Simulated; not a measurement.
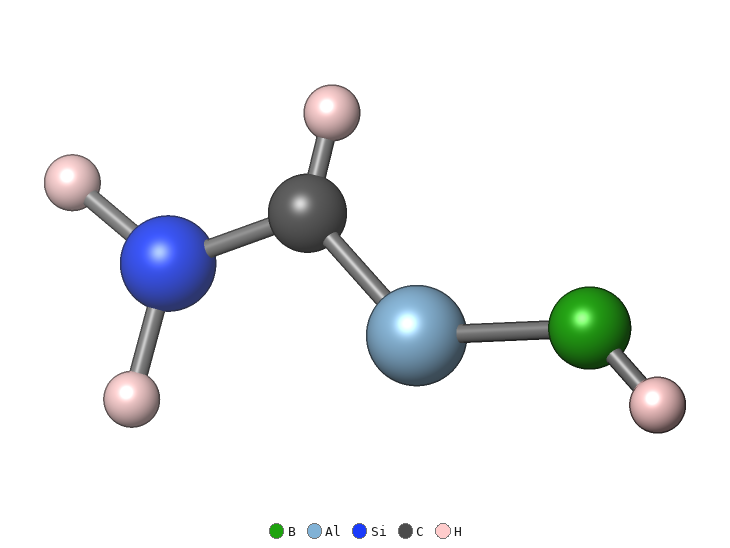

Rendered structure (ball-and-stick style).

Question: Which formula does it have?

Answer: CH4AlBSi, 8 atoms: 1 carbon, 4 hydrogen, 1 aluminium, 1 boron and 1 silicon.

Question: Count the bonded pairs by element.

Answer: 2 Si–H, 1 Al–B, 1 B–H, 1 C–H, 1 C–Si, 1 C–Al. Sticks follow a distance rule.

Question: What is the point group of this geometry?

Answer: Cs.

The parts below concern this one geometry. Atoms keep their numbers from picture to picture. The geometry was computed by an optimisation with PBE0-D4/def2-TZVP. No frequency run is at hand to confirm it as a minimum.

Geometry

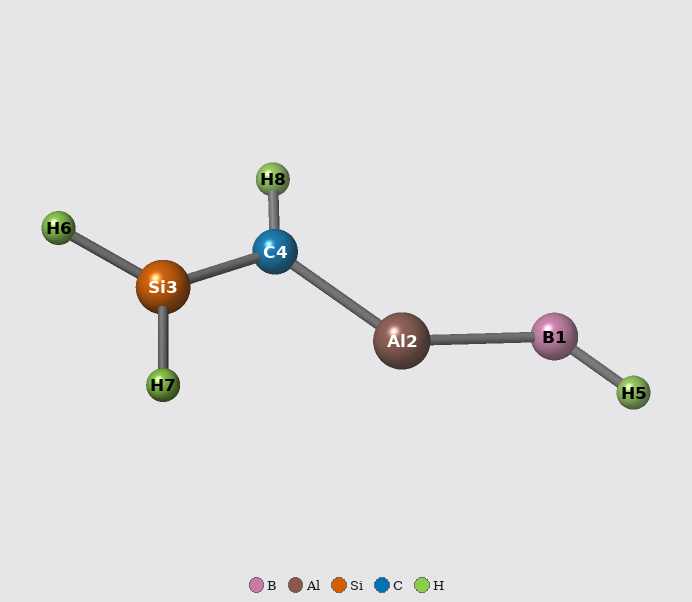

The atoms are numbered. No frequency run is at hand to confirm it as a minimum.

Give the bond lengths.

| bond | length (Å) |
| --- | --- |
| B1–Al2 | 2.060 |
| B1–H5 | 1.200 |
| Al2–C4 | 1.916 |
| Si3–C4 | 1.705 |
| Si3–H6 | 1.483 |
| Si3–H7 | 1.480 |
| C4–H8 | 1.088 |

Electronic properties

No frequency run is at hand to confirm it as a minimum. Level of theory: RKS PBE0-D4/def2-TZVPP.

Predict the main results.

- HOMO energy (Kohn–Sham orbital): −4.90 eV
- LUMO energy (Kohn–Sham orbital): −2.87 eV
- HOMO–LUMO gap: 2.02 eV
- dispersion correction: −16.3 kJ/mol

Charges

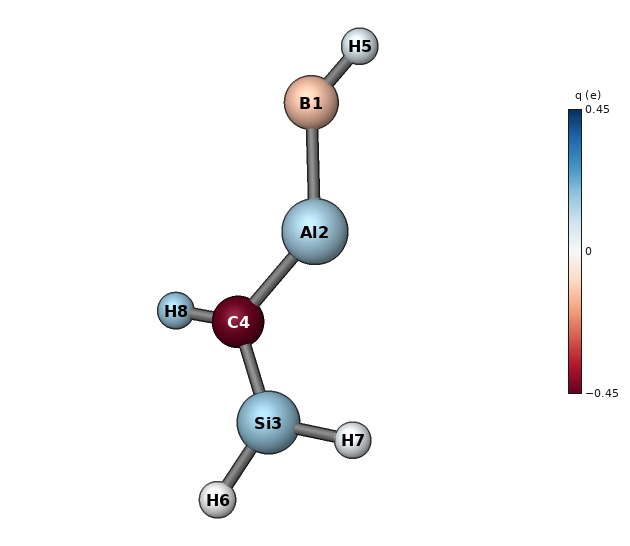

Atoms are coloured by their Mulliken charges. No frequency run is at hand to confirm it as a minimum. Properties computed with RKS PBE0-D4/def2-TZVP.

List the Mulliken charges.

```
atom  value (e)
  B1      −0.13
 Al2       0.15
 Si3       0.17
  C4      −0.44
  H5       0.06
  H6       0.00
  H7       0.02
  H8       0.16
```

Dipole moment

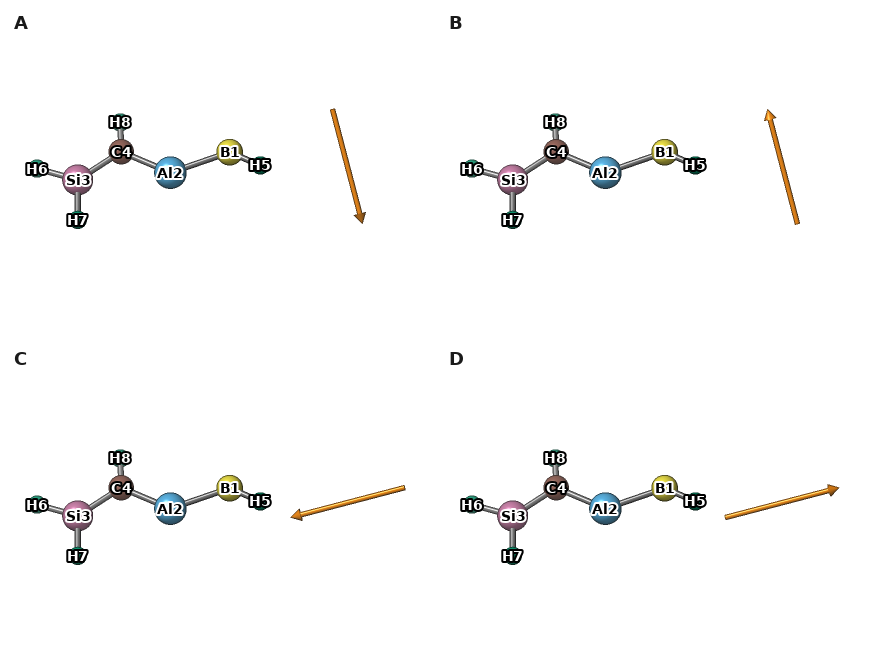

The same molecule four times, each with an arrow. No frequency run is at hand to confirm it as a minimum. Properties computed with RKS PBE0-D4/def2-TZVP.

Question: Which arrow points along the dipole moment, from the negative to the positive end?

Answer: C. The dipole moment is 2.97 D; it points from the side of H5 to the side of H6 (the outermost atoms at the two ends).

Mulliken values depend strongly on the basis set and can even reverse the polarity of a bond.

Wall times with 8 atoms in the input: PBE0-D4/def2-TZVPP, 3.3 s; PBE0-D4/def2-TZVP, 42 s. They ran on 2 threads of Arm Neoverse V1. Launch command: `dft run in.yaml --threads 2 --pin off --events-out ev --progress --plain --max-ram 4352MiB`. Each time covers all that its run computed. The hosts were shared, and the program was a development build.
